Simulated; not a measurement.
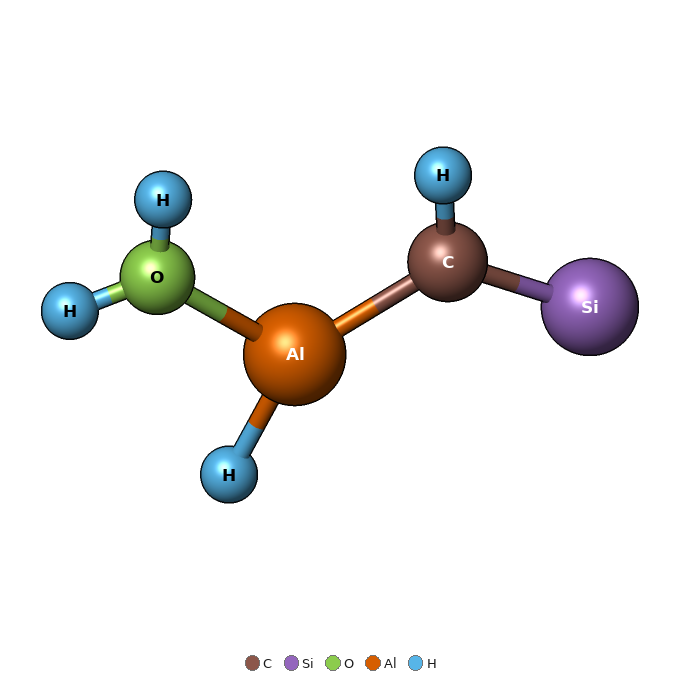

Charge +1, singlet. The geometry was computed by an optimisation with PBE0-D4/def2-TZVP. No frequency run is at hand to confirm it as a minimum. Properties computed with RKS PBE0-D4/def2-TZVPP.

Predict the main results.

The species is CH₄AlOSi⁺.
- HOMO energy (Kohn–Sham orbital): −11.39 eV
- LUMO energy (Kohn–Sham orbital): −6.62 eV
- HOMO–LUMO gap: 4.77 eV
- dispersion correction: −12.1 kJ/mol

Run time: the PBE0-D4/def2-TZVPP run behind this (8 atoms in its input) needed 2.7 s (wall time) on 2 threads of Intel Xeon 6975P-C. The host was shared, and the program was a development build.
